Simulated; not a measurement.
# Pair distribution of 63SiO₂–14B₂O₃–11Na₂O–11CaO (mol %) glass

A 63SiO₂–14B₂O₃–11Na₂O–11CaO (mol %) glass at 2.59 g/cm³. The cell comes from a melt at 3000 K, run with Guillot and Sator's pair potential (2007) with the boron terms of Wang and co-workers (2018) and cooled to 300 K at 10 K/ps. After that cell and atoms were relaxed with PBEsol. g(r) compares the number of pairs at each distance with that of a uniform spread of atoms, here smoothed by 0.05 Å. Other pairs aren't drawn.

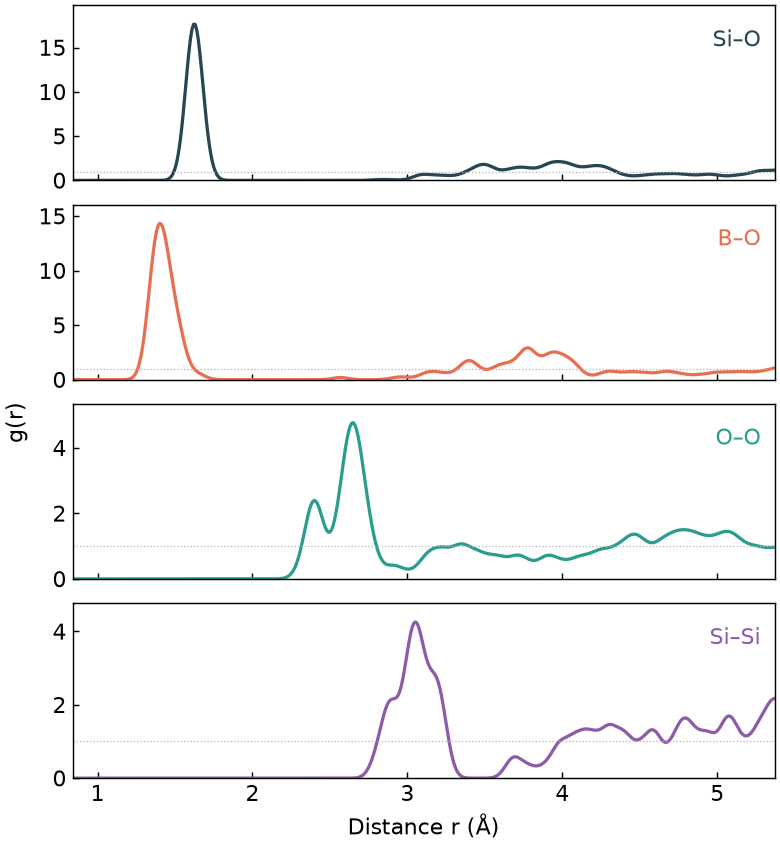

The Si–O bonds average 1.63 Å, with a spread of 0.02 Å, and no Si–O pair lies between 1.71 and 2.80 Å, so neighbours can be counted without a choice of cutoff: every Si atom has four. The B–O bonds average 1.44 Å, with a spread of 0.07 Å, and no B–O pair lies between 1.66 and 2.56 Å, so neighbours can be counted without a choice of cutoff: 3.50 for each B atom on average. Beyond 5.4 Å, half the width of the box, the cell's own copies would show.

Unless a measurement is named, the values are calculated.

Run time: 7.1 min on 4 threads of Intel Xeon Platinum 8559C (Emerald Rapids), shared host (cell relaxation, PBEsol, Na8Ca4Si22B10O67, 111 atoms, k-mesh 1×1×1, cutoff 420 eV).
